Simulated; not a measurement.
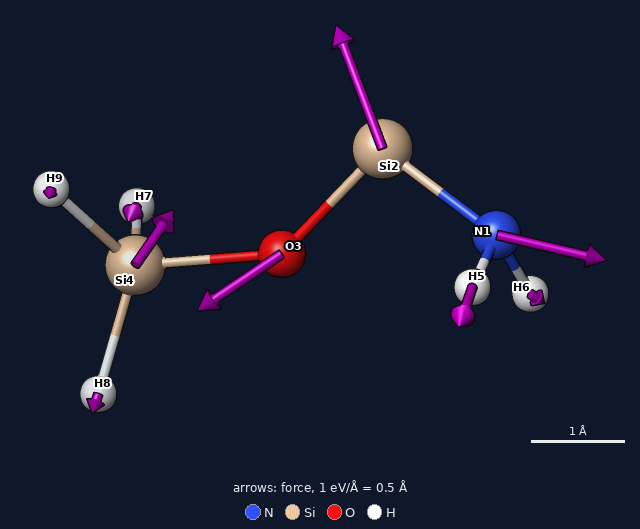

Starting geometry of Si2NH5O with the computed forces as purple arrows. A ball-and-stick model, seen at a tilt.

The run was meant to prepare an end point of a later path (inversion) calculation, from a guessed geometry; whether the relaxed structure still is that end point isn't judged here.

All numbers below come from RKS B3LYP-D4/def2-SVP. Set-up: no spin polarisation; force threshold 0.015 eV/Å; at most 40 steps.

**What follows when this structure is relaxed?**

It isn't relaxed: the largest force vector, on Si2, is 2.97 eV/Å. The final displacements have little in common with the starting forces (cosine between the two patterns −0.12). H6 moves most after the best rigid fit: 1.15 Å. By element the largest moves are H 1.15 Å, Si 1.02 Å, N 0.20 Å, O 0.11 Å. Near-neighbour distances that change, for instance: N1–Si2 1.664 → 1.721 Å, Si2–O3 1.635 → 1.689 Å, Si4–H7 1.527 → 1.494 Å, O3–Si4 1.693 → 1.662 Å. Bond angles that change, for instance: Si2–N1–H6 112.1° → 122.6°, Si2–N1–H5 114.2° → 124.6°, H5–N1–H6 105.3° → 112.8°. Among other motions, groups turn about O3–Si4 by about 65°. Over 16 accepted moves (17 points after the start) the energy falls by 102.6 kJ/mol. The largest force component goes from 2.7 to 0.0095 eV/Å. The line search rejected the trial step at point 9 of the run, counted from 0. The forces were under the threshold at step 11 (counted from 0), but the run went on from there. Cost: 60 s on 1 thread of Arm Neoverse V1 (shared host), peak memory 0.17 GiB.
